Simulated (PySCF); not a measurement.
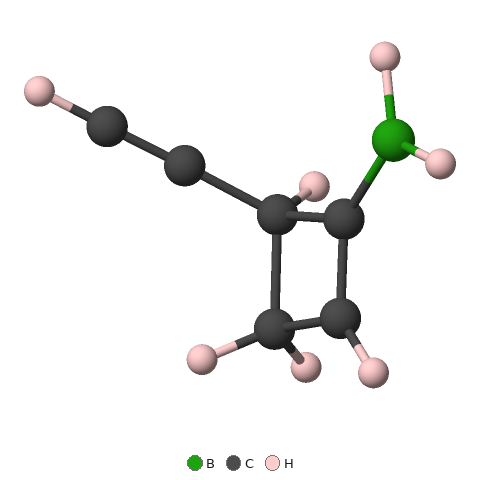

Geometry used (C₆H₇B, SMILES BC1=CC[C@H]1C#C).

Vertical TDDFT excitations, CAM-B3LYP/def2-SVPD in PySCF 2.14.0, at a GFN2-xTB geometry (no frequency check), gas phase.

Where does it absorb, and how strongly?

Answer. The lowest singlet lies at 4.72 eV (263 nm, f = 0.007); the brightest of the first 8 is S3 at 5.47 eV (227 nm), f = 0.165, mainly HOMO−2 → LUMO (58 %). No singlet lies below 3.1 eV (beyond 400 nm), so at this level no vertical transition falls in the visible.


```
state  E (eV)  λ (nm)      f          main character
   S1    4.72     263  0.007      HOMO → LUMO (64 %)
   S2    5.21     238  0.050    HOMO−1 → LUMO (69 %)
   S3    5.47     227  0.165    HOMO−2 → LUMO (58 %)
   S4    5.63     220  0.019    HOMO−4 → LUMO (65 %)
   S5    6.08     204  0.038    HOMO−3 → LUMO (63 %)
   S6    6.53     190  0.000  HOMO−1 → LUMO+5 (18 %)
   S7    6.76     183  0.005    HOMO → LUMO+3 (25 %)
   S8    6.79     183  0.007  HOMO−1 → LUMO+3 (23 %)
```

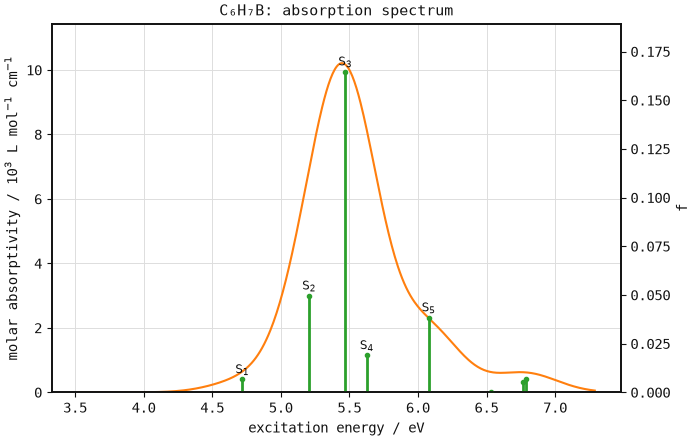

Only the first 8 singlet excitations are included; each is broadened by a Gaussian of 1/e half-width 0.33 eV. Sticks give oscillator strengths (right axis).

Caveats: the tight-binding geometry is rougher than a DFT one and adds to the error; core orbitals are frozen in the response.

Cost: the TDDFT CAM-B3LYP/def2-SVPD run behind this (14 atoms in its input) needed 2.1 min on one thread of Intel Xeon at 2.5 GHz, with a peak memory of 0.89 GiB. The host was shared with other jobs, which can slow a run.
